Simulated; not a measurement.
# Tc(0001) / 5.5 Å vacuum / Pt(111): current against voltage

Aim: the current through Tc(0001) / 5.5 Å vacuum / Pt(111) against voltage, with the density solved under bias.

Main program and level: unnamed code; plane-wave DFT, PBE, PAW files; density and current solved under bias between two reservoirs (Landauer), atoms on ideal sites; PAW set dft+soft_1.

## (1) Set-up

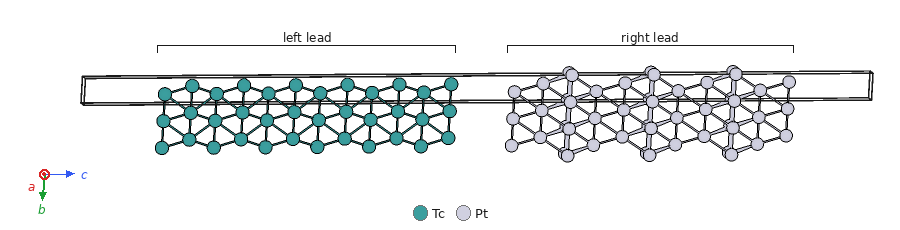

The starting structure, seen from the side, with the c axis across the page (technetium teal, platinum light grey). 1×3×1 cells are drawn. Some periodic images of atoms are drawn too.

The cell holds 23 atoms: 12 Tc and 11 Pt. Its edges and angles: a = 2.740 Å, b = 2.740 Å, c = 66.882 Å, α = 90.0°, β = 90.0°, γ = 120.0°. It derives from Tc and Pt. Regions: left lead, 12 atoms (12 Tc); right lead, 11 atoms (11 Pt). Vacuum lies along c.

## (2) Under bias

The density is solved on a 8×8 mesh with one point along the slab's normal, since vacuum closes the cell; the transmission takes a finer 18×18 mesh, because tunnelling weighs small parts of the zone. The current is taken at 300 K, and the energy step of 0.036 eV resolves that Fermi function; the density is filled with the wider smearing of 0.1 eV, which the coarser mesh needs. The outer part of each lead acts as a reservoir. Both signs of the bias are run because the two electrodes differ.

Contents of input.yaml:

```yaml
crystal:
  lattice:
    - [2.74, 0.0, 0.0]
    - [-1.37, 2.3729096064, 0.0]
    - [0.0, 0.0, 66.8824085377]
  atoms:
    - { symbol: Tc, position: [0.3333333333, 0.6666666667, 0.1046613026] }
    - { symbol: Tc, position: [0.6666666667, 0.3333333333, 0.1375399033] }
    - { symbol: Tc, position: [0.3333333333, 0.6666666667, 0.1704185039] }
    - { symbol: Tc, position: [0.6666666667, 0.3333333333, 0.2032971045] }
    - { symbol: Tc, position: [0.3333333333, 0.6666666667, 0.2361757052] }
    - { symbol: Tc, position: [0.6666666667, 0.3333333333, 0.2690543058] }
    - { symbol: Tc, position: [0.3333333333, 0.6666666667, 0.3019329064] }
    - { symbol: Tc, position: [0.6666666667, 0.3333333333, 0.3348115071] }
    - { symbol: Tc, position: [0.3333333333, 0.6666666667, 0.3676901077] }
    - { symbol: Tc, position: [0.6666666667, 0.3333333333, 0.4005687084] }
    - { symbol: Tc, position: [0.3333333333, 0.6666666667, 0.433447309] }
    - { symbol: Tc, position: [0.6666666667, 0.3333333333, 0.4663259096] }
    - { symbol: Pt, position: [0.3333333333, 0.6666666667, 0.5485597903] }
    - { symbol: Pt, position: [0.6666666667, 0.3333333333, 0.583237681] }
    - { symbol: Pt, position: [0.0, 0.0, 0.6179155717] }
    - { symbol: Pt, position: [0.3333333333, 0.6666666667, 0.6525934624] }
    - { symbol: Pt, position: [0.6666666667, 0.3333333333, 0.6872713531] }
    - { symbol: Pt, position: [0.0, 0.0, 0.7219492438] }
    - { symbol: Pt, position: [0.3333333333, 0.6666666667, 0.7566271345] }
    - { symbol: Pt, position: [0.6666666667, 0.3333333333, 0.7913050252] }
    - { symbol: Pt, position: [0.0, 0.0, 0.825982916] }
    - { symbol: Pt, position: [0.3333333333, 0.6666666667, 0.8606608067] }
    - { symbol: Pt, position: [0.6666666667, 0.3333333333, 0.8953386974] }
kpoints:
  mp_grid: { grid: [8, 8, 1] }
hamiltonian:
  xc: pbe
  pseudopotentials: { kind: paw, paw: { Pt: "soft_1/Pt.paw" } }
scf:
  occupations: { method: fermi_dirac, width: 0.1 }
  max_iter: 80
output:
  current_voltage:
    leads: [[5, 7], [16, 17]]
    bias: [0.5, -0.5, 1.0, -1.0]
    kmesh: [18, 18]
    de: 0.036
    electrode_ends: [11, 12]
  write_potential: true
  write_density: true
  volumetric_format: npy
  elf: true
```

Launch:

```
$ dft run input.yaml --threads 4 --pin off --max-ram 15360MiB --backend cpu --events-out ev --progress --plain --runs-dir out
```

Numbers of over 12 decimals in the logs are rounded to 6 here.

The program printed:

```text
Engine: dft, x86_64-unknown-linux-gnu
Pseudopotentials: kind: paw
Pseudopotential: Tc, paw, valence charge 15, recommended cutoff 500 eV (normal), Tc.paw
Pseudopotential: Pt, paw, valence charge 18, recommended cutoff 420 eV (normal), soft_1/Pt.paw
Functional definition: PBE
  parameter kappa = 0.804
  parameter beta = 0.066725
  exchange = pbe_x(kappa = kappa, mu = beta*pi^2/3)
  correlation = pbe_c(beta = beta)
Crystal: 23 atoms, lattice volume = 434.854 Å³
Basis set: ecut = 500 eV, 10731 PW (Γ)
Bands: 227, of which v1, the nominal top of the filled ones, is band 189 counted from 1 (188 counted from 0)
Symmetry: 6 space group operations
Space group: P3m1 (ITA 156), of the structure as read, at distance tolerance 7.6e-5 Å
k-points: 10 of 64 (time reversal used)
Non-local potential: Tc, projectors of the file, l = 0: 3, l = 1: 3, l = 2: 2, l = 3: 2
Non-local potential: Pt, projectors of the file, l = 0: 3, l = 1: 2, l = 2: 2, l = 3: 1
PAW form: soft (Blöchl's): semilocal exchange-correlation on the pseudo side does not see the compensation charge
PAW one-centre angular grid: Tc, 590 points (default); XC on 64 Gauss nodes
PAW one-centre angular grid: Pt, 590 points (default); XC on 64 Gauss nodes
Initial wavefunctions: pseudopotential atomic-orbital guess
Functional: x = pbe(κ = 0.804, μ = 0.219515), c = pbe(β = 0.066725)
SCF iter   1: F=—  HF=-202623.693079 eV  |F-HF|=—  |Δ(HF+E_count)|=         —  Δρ=2.68e-1  dr2=1.03e5  ethr=3.10e-3  ⟨swp⟩=6.8  Hψ=8670  notcnv=0  defer=18
preconditioner: auto → LDOS  [metal: Δε(μ)=0.020 eV  Ē_g=5.650 eV  σ=0.100 eV  W_gap=0.05  n_scr=98 (ndim 8)  ℏωp=24.8 eV  f_vac=0.195  D(μ)=35.56/eV (n_scr^D=434)  β→1.0]
SCF iter   2: F=—  HF=-202554.510889 eV  |F-HF|=—  |Δ(HF+E_count)|=    6.92e1  Δρ=8.51e-2  dr2=2.35e3  ethr=3.10e-3  ⟨swp⟩=3.0  Hψ=5967  notcnv=0  defer=32
SCF iter   3: F=—  HF=-202549.016146 eV  |F-HF|=—  |Δ(HF+E_count)|=    5.49e0  Δρ=4.98e-2  dr2=1.32e1  ethr=3.10e-3  ⟨swp⟩=3.1  Hψ=5913  notcnv=0  defer=45
SCF iter   4: F=—  HF=-202545.769747 eV  |F-HF|=—  |Δ(HF+E_count)|=    3.25e0  Δρ=1.66e-2  dr2=2.07e0  ethr=3.10e-3  ⟨swp⟩=2.3  Hψ=4843  notcnv=0  defer=51
SCF iter   5: F=—  HF=-202545.378907 eV  |F-HF|=—  |Δ(HF+E_count)|=   3.91e-1  Δρ=4.80e-3  dr2=3.83e-1  ethr=5.48e-4  ⟨swp⟩=3.0  Hψ=4768  notcnv=0  defer=53
SCF iter   6: F=—  HF=-202545.361032 eV  |F-HF|=—  |Δ(HF+E_count)|=   1.79e-2  Δρ=2.42e-3  dr2=3.75e-1  ethr=1.01e-4  ⟨swp⟩=2.0  Hψ=3204  notcnv=0  defer=53
SCF iter   7: F=—  HF=-202545.358151 eV  |F-HF|=—  |Δ(HF+E_count)|=   2.88e-3  Δρ=1.18e-3  dr2=1.94e-2  ethr=9.93e-5  ⟨swp⟩=1.0  Hψ=2209  notcnv=0  defer=53
SCF iter   8: F=—  HF=-202545.357182 eV  |F-HF|=—  |Δ(HF+E_count)|=   9.69e-4  Δρ=4.44e-4  dr2=1.10e-2  ethr=5.12e-6  ⟨swp⟩=2.0  Hψ=2882  notcnv=0  defer=53
SCF iter   9: F=—  HF=-202545.357052 eV  |F-HF|=—  |Δ(HF+E_count)|=   1.30e-4  Δρ=1.45e-4  dr2=4.32e-4  ethr=2.90e-6  ⟨swp⟩=1.3  Hψ=2227  notcnv=0  defer=53
SCF iter  10: F=—  HF=-202545.357056 eV  |F-HF|=—  |Δ(HF+E_count)|=   3.47e-6  Δρ=4.65e-5  dr2=4.21e-5  ethr=1.14e-7  ⟨swp⟩=2.2  Hψ=3332  notcnv=0  defer=53
SCF iter  11: F=—  HF=-202545.356739 eV  |F-HF|=—  |Δ(HF+E_count)|=   3.17e-4  Δρ=2.32e-5  dr2=7.84e-6  ethr=1.11e-8  ⟨swp⟩=2.3  Hψ=3311  notcnv=0  defer=53
SCF iter  12: F=—  HF=-202545.356738 eV  |F-HF|=—  |Δ(HF+E_count)|=   4.21e-7  Δρ=1.14e-5  dr2=2.77e-6  ethr=2.08e-9  ⟨swp⟩=2.5  Hψ=3409  notcnv=0  defer=53
SCF iter  13: F=—  HF=-202545.356738 eV  |F-HF|=—  |Δ(HF+E_count)|=   1.32e-7  Δρ=4.78e-6  dr2=4.51e-7  ethr=7.32e-10  ⟨swp⟩=2.1  Hψ=3217  notcnv=0  defer=53
SCF iter  14: F=—  HF=-202545.356738 eV  |F-HF|=—  |Δ(HF+E_count)|=   2.19e-8  Δρ=1.99e-6  dr2=1.33e-7  ethr=2.65e-11  ⟨swp⟩=9.7  Hψ=6705  notcnv=0
SCF iter  15: F=-202545.356738 eV  HF=-202545.356738 eV  |F-HF|=1.82e-8  |Δ(HF+E_count)|=   4.39e-9  Δρ=1.03e-6  dr2=2.06e-8  ethr=2.65e-11  ⟨swp⟩=2.0  Hψ=3572  notcnv=0
SCF 1 converged in 15 iterations: F = -202545.356738 eV  dr2 = 2.06e-8
[...]
bias +0 V, iteration  1: dr2 2.60e-1 eV, mean Fermi level 16.6241 eV
bias +0 V, iteration  2: dr2 5.22e-2 eV, mean Fermi level 16.6234 eV
bias +0 V, iteration  3: dr2 1.30e-3 eV, mean Fermi level 16.6252 eV
bias +0 V, iteration  4: dr2 1.62e-4 eV, mean Fermi level 16.6256 eV
bias +0 V, iteration  5: dr2 7.25e-5 eV, mean Fermi level 16.6257 eV
bias +0 V, iteration  6: dr2 1.34e-5 eV, mean Fermi level 16.6258 eV
bias +0 V, iteration  7: dr2 1.15e-6 eV, mean Fermi level 16.6259 eV
bias +0 V, iteration  8: dr2 1.80e-7 eV, mean Fermi level 16.6259 eV
bias +0 V, iteration  9: dr2 3.04e-8 eV, mean Fermi level 16.6259 eV
bias +0.5 V, iteration  1: dr2 1.44e3 eV, mean Fermi level 16.6912 eV
bias +0.5 V, iteration  2: dr2 1.49e2 eV, mean Fermi level 16.6445 eV
bias +0.5 V, iteration  3: dr2 2.92e0 eV, mean Fermi level 16.6235 eV
bias +0.5 V, iteration  4: dr2 2.58e-2 eV, mean Fermi level 16.6229 eV
bias +0.5 V, iteration  5: dr2 1.95e-4 eV, mean Fermi level 16.6229 eV
[...]
bias -1 V, iteration  6: dr2 8.65e-6 eV, mean Fermi level 16.6370 eV
bias -1 V, iteration  7: dr2 2.73e-6 eV, mean Fermi level 16.6371 eV
bias -1 V, iteration  8: dr2 9.90e-7 eV, mean Fermi level 16.6372 eV
bias -1 V, iteration  9: dr2 2.92e-7 eV, mean Fermi level 16.6372 eV
bias -1 V, iteration 10: dr2 3.64e-8 eV, mean Fermi level 16.6372 eV
transmission: 152 of 1517 steps passed
transmission: 304 of 1517 steps passed
[...]
transmission: 1554 of 1554 steps passed
WARN: The output density's exchange-correlation potential varies sharply where the density is thin. Do not read a vacuum level from v_tot or v_xc, or from such a field of the output density. On a cell that repeats whose density bears no net charge and no dipole along the vacuum's axis use v_es (v_loc + v_h of the components); under efield.dipole_correction with no amplitude use v_es + v_field, which holds any externa [...]
SCF converged after 15 iterations
Free energy (F): -202545.356738 eV
Harris-Foulkes:  -202545.356738 eV  (|F-HF|=1.82e-8)
Internal energy: -202544.322421 eV  (E = F + TS)
E sigma→0 (E₀):  -202544.839580 eV
Entropy (-TS):   -1.034317 eV (-44.970 meV/atom)
Fermi energy:    16.619837 eV
--- Per-component energies (eV) ---
  E_band       = -4348.491730
  E_kinetic    = 14049.842820
  E_local      = -608603.036952  (includes V_loc(G=0)·N_el)
  E_nonlocal   = 5674.712254
  E_hartree    = 297994.535176
  E_xc         = -5427.950120
  E_vxc        = -6522.453984  (∫ρ·V_xc dr)
  E_paw        = -143661.587176  (= ΣΔE_a)
  E_vpaw       = -4936.670687  (= ΣTr[D̂ρ^β])
  E_aug_tail   = 0.007843  (compensation charges beyond the density's cutoff)
  E_ewald      = 237429.153734
  E_smearing   = -1.034317  (= −TS)
  E_closure    = 0.000000  (closes the sum)
  Σ components = -202545.356738   (vs F -202545.356738, Δ=0.00e0)
--- Band table (eV; the first three rows and the last of 10) ---
  k-point 0: bands = [... 185 lower, 15.5291, 15.5291, 15.6188, 15.6188, 15.7247, 15.7247, 15.8068, 15.8068, ... 34 higher]
  k-point 1: bands = [... 185 lower, 15.6221, 15.6362, 15.6539, 15.7690, 15.8071, 15.8190, 15.9013, 15.9039, ... 34 higher]
  k-point 2: bands = [... 185 lower, 15.8651, 15.9554, 16.0221, 16.0827, 16.1126, 16.1784, 16.2250, 16.3897, ... 34 higher]
  k-point 9: bands = [... 185 lower, 16.5291, 16.5790, 16.6293, 16.6434, 16.7547, 17.0788, 17.5690, 18.1336, ... 34 higher]
--- Current–voltage curve ---
  leads      : [5, 7] from 7.00 to 31.19 and [16, 17] from 36.69 to 59.88 Å, reservoirs outside 22.39 and 45.12
  electrodes : end at 31.19 and 36.69 Å
  density    : 250 bands, filled at a thermal energy of 1.000e-1 eV; current at 300 K
  bias (V)   current (A)   every other point   every other energy   edges, levels   drop (V)   electrons moved   misfit (meV)   iterations
        +0      0.0000e0            0.0000e0             0.0000e0        0.0000e0     +0.000            0.00e0           55.0   9
      +0.5     9.0071e-7           4.4017e-7            8.9806e-7       2.4447e-8     +0.490           5.07e-3           60.4   10
      -0.5    -1.0024e-6          -1.0034e-6           -1.0148e-6       1.7701e-9     -0.491          -5.82e-3           50.8   8
        +1     1.8282e-6           1.1655e-6            1.8312e-6       1.3555e-8     +0.982           1.14e-2           63.1   11
        -1    -2.4529e-6          -2.0036e-6           -2.4570e-6       3.4169e-8     -0.982          -1.26e-2           49.0   10
  At 0 V the conductance is 1.7022e-6 S, 2.6180e13 S/m².
```

Wall time 13 min (4 threads of Intel Xeon Platinum 8375C at 2.90GHz (Ice Lake), shared host); peak memory 3.8 GiB.

This step gave:

- free energy: -202545.3567 eV
- energy at zero smearing: -202544.8396 eV
- Fermi energy: 16.62 eV
- conductance at 0 V: 2.62e13 S/m²
- conductance at 0 V per cell: 0.02197 G₀
- current at 0.5 V: 9.01e-7 A
- voltage drop at 0.5 V: 0.4897 V
- current at -0.5 V: -1.00e-6 A
- voltage drop at -0.5 V: -0.4908 V
- current at 1 V: 1.83e-6 A
- voltage drop at 1 V: 0.9822 V
- current at -1 V: -2.45e-6 A
- voltage drop at -1 V: -0.9824 V
- cell area: 6.502 Å²
- I/V at the lowest positive bias, per cell: 0.02325 G₀

Cell area 6.502 Å². Current through one cell, I against bias:

```csv
bias (V),"current through one cell, I (μA)"
-1.000,-2.45
-0.500,-1.00
0.000,0
0.500,0.901
1.000,1.83
```

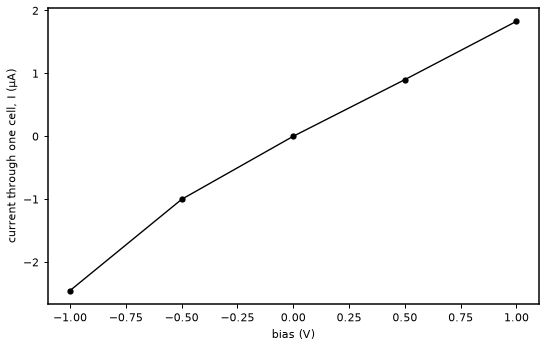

Current through one cell, I, plotted against bias.

Curves for up to five of the biases; the window between the two Fermi levels is ±V/2. Transmission per spin, zone mean against energy, zero at the mean Fermi level; read off at these points:

```csv
energy (eV),0 V,0.5 V,-0.5 V,1 V,-1 V
-0.792,-,-,-,0.0360,0.0170
-0.648,-,-,-,0.0186,0.0229
-0.504,-,0.0169,0.0221,0.0233,0.0401
-0.360,-,0.0241,0.0352,0.0155,0.0446
-0.216,0.0125,0.0464,0.0253,0.0191,0.0171
-0.180,0.0337,0.0203,0.0239,0.0197,0.0165
-0.072,0.0281,0.0164,0.0223,0.0379,0.0318
0.000,0.0197,0.0117,0.0275,0.0497,0.0327
0.072,0.0217,0.0278,0.0209,0.0259,0.0294
0.144,0.0313,0.0245,0.0258,0.0231,0.0281
0.216,0.0340,0.0231,0.0295,0.0219,0.0303
0.360,-,0.0361,0.0259,0.0202,0.0310
0.504,-,0.0191,0.0327,0.0330,0.0169
0.648,-,-,-,0.0209,0.0171
0.792,-,-,-,0.0228,0.0169
```

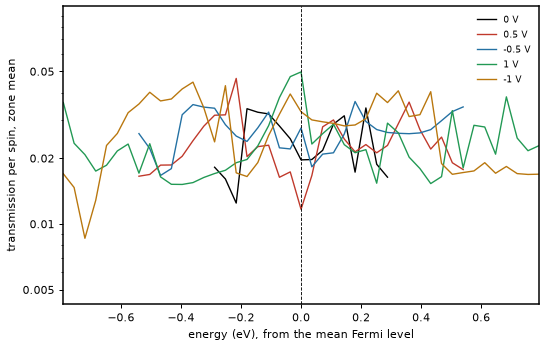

Transmission per spin, zone mean against energy.

Open channels of the leads at 0 V, zone mean against energy, zero at the Fermi level:

```csv
energy (eV),channels left,channels right
-0.288,1.54,1.78
-0.252,1.60,1.90
-0.216,1.40,1.84
-0.180,1.47,1.80
-0.144,1.49,1.82
-0.108,1.46,1.75
-0.072,1.51,1.72
-0.036,1.51,1.63
0.000,1.51,1.63
0.036,1.51,1.48
0.072,1.56,1.41
0.108,1.49,1.37
0.144,1.40,1.24
0.180,1.40,1.19
0.216,1.41,1.11
0.252,1.45,1.06
0.288,1.38,1.06
```

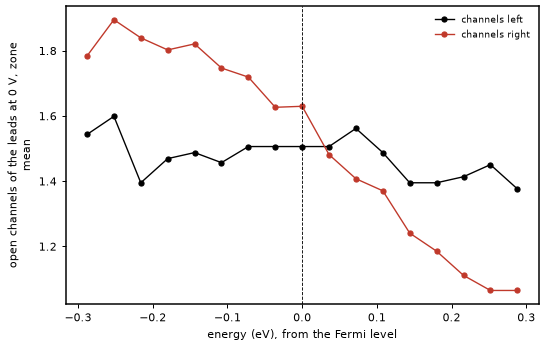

Open channels of the leads at 0 V, zone mean against energy.

Table of Hartree potential energy less that at 0 V, planar mean by z:

```csv
z (Å),0.5 V (eV),-0.5 V (eV),1 V (eV),-1 V (eV)
10,0.248,-0.244,0.494,-0.488
20,0.243,-0.240,0.486,-0.479
30,0.226,-0.232,0.459,-0.468
40,-0.248,0.249,-0.499,0.500
50,-0.250,0.254,-0.503,0.507
60,-0.252,0.256,-0.506,0.511
```

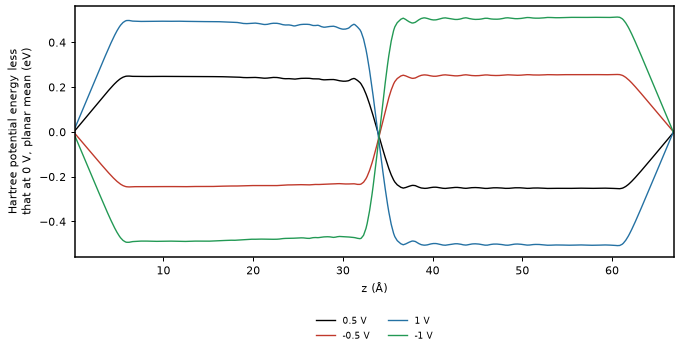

Hartree potential energy less that at 0 V, planar mean, plotted against z.

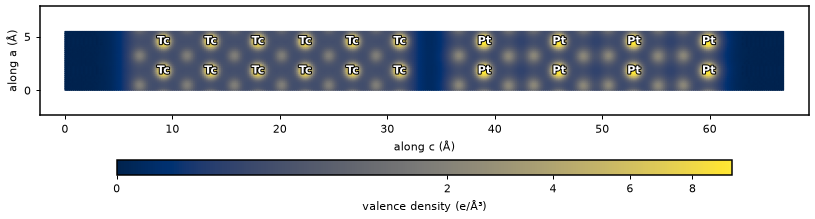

Valence density in the ca plane at fractional y = 0.333, with atoms of Tc and Pt within 0.2 Å of it. It is the smooth field of the valence electrons, not physical close to the nuclei. The colour scale is stretched toward low values.

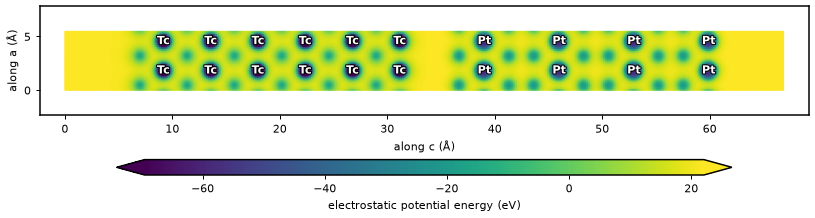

Electrostatic potential energy in the ca plane at fractional y = 0.333, with atoms of Tc and Pt within 0.2 Å of it. With pseudopotentials it is smooth inside the atoms' cores, unlike the true potential.

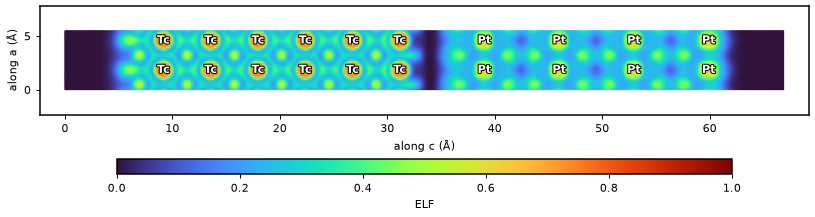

ELF in the ca plane at fractional y = 0.333, with atoms of Tc and Pt within 0.2 Å of it. It is the smooth field of the valence electrons, not physical close to the nuclei.

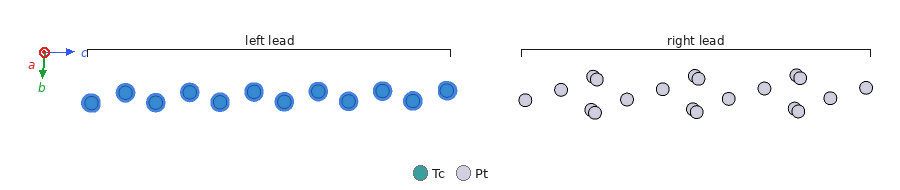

Surface of ELF = 0.69.

The biased cycles converged, and the potential of a lead differs from one period to the next by at most 63 meV, more than the few hundredths of an eV wanted.

By hand: at 1 V the transmission averages 0.0230 per spin between −V/2 and V/2, so I ≈ G0 T V = 7.748×10⁻⁵ S × 0.0230 × 1 V = 1.8e-6 A, against 1.8e-6 A from the program's sum.

## (3) Differences of the sweep

This step: plane-wave DFT, PBE, PAW files; density and current solved under bias between two reservoirs (Landauer), differences of the sweep; PAW set dft+soft_1.

Table of dI/dV by differences by bias:

```csv
bias (V),dI/dV by differences (G0 a cell)
-0.750,0.0374
-0.250,0.0259
0.250,0.0232
0.750,0.0239
```

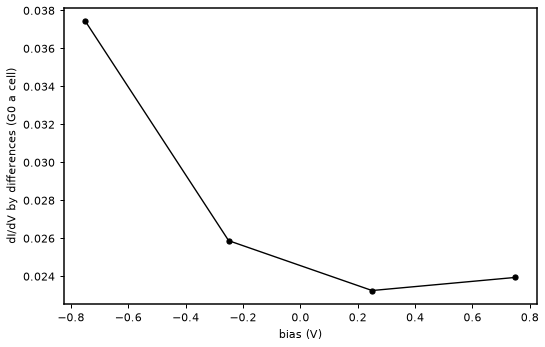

dI/dV by differences, plotted against bias.

Rectification, by row:

```csv
|V| (V),I(+V) / |I(-V)|
0.5,0.8985
1,0.7453
```

## (4) What came out

```yaml
conductance_at_0_v: 2.6e13 S/m²
current_density_at_minus_1_v: -3.77e13 A/m²
current_density_at_minus_0p5_v: -1.54e13 A/m²
current_density_at_0p5_v: 1.39e13 A/m²
current_density_at_1_v: 2.81e13 A/m²
voltage_drop_at_1_v: 0.982 V
```

What this shows: The junction passes 2.8e13 A/m² at 1 V and has a conductance of 2.6e13 S/m² at 0 V. With 0.022 G0 per surface cell the junction is in the tunnelling regime. 98.2 % of the bias falls between the cuts in the two leads at 1 V, the rest at the reservoirs. The leads' potential fails to repeat by up to 63 meV, more than the few hundredths of an eV wanted. On every other k-point the current differs by up to 51 % (at 0.5 V), so these currents give the order of magnitude alone. Spin-orbit coupling is left out, which matters for Pt. Pt(111) is compressed by 1.2 % in plane to fit Tc(0001), at its own atomic volume.

[Logs are printed without paths, hosts, clocks, repeated set-up lines and the standing remarks that a program may print on its own settings, such as how far it seeks lower states.]

[Hosts, paths, dates, database ids (printed as entryN), source tags and the programs' standing remarks are cut or masked in the printed files.]
